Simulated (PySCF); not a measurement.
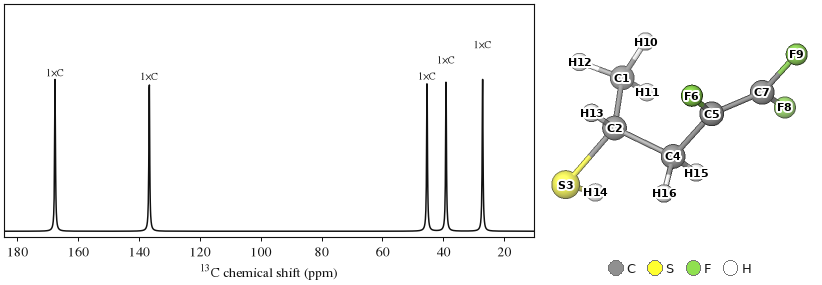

Spectrum and numbered structure of C₅H₇F₃S, SMILES C[C@@H](S)CC(F)=C(F)F. GIAO shifts, PBE0/pcSseg-1 with PySCF 2.14.0, at a GFN2-xTB geometry (no frequency check), against TMS for ¹³C computed at the same level. Gas phase, fully decoupled, line heights follow the number of nuclei, widths are arbitrary (no quadrupolar broadening); values of one conformer, averaged over methyl-type rotors and exact or near symmetry; other conformers aren't averaged in.

### Which atoms give which ¹³C line?

```
δ (ppm)  nuclei  atoms
  167.6       1     C7
  136.6       1     C5
   45.3       1     C4
   39.1       1     C2
   27.0       1     C1
```

Known limits of this run: the tight-binding geometry is rougher than a DFT one and adds to the error.

Timing: the PBE0/pcSseg-1 NMR shielding run behind this (16 atoms in its input) needed 32 s of wall time on one thread of Intel Xeon Platinum 8488C, with a peak memory of 0.86 GiB. The host was shared with other jobs, which can slow a run.
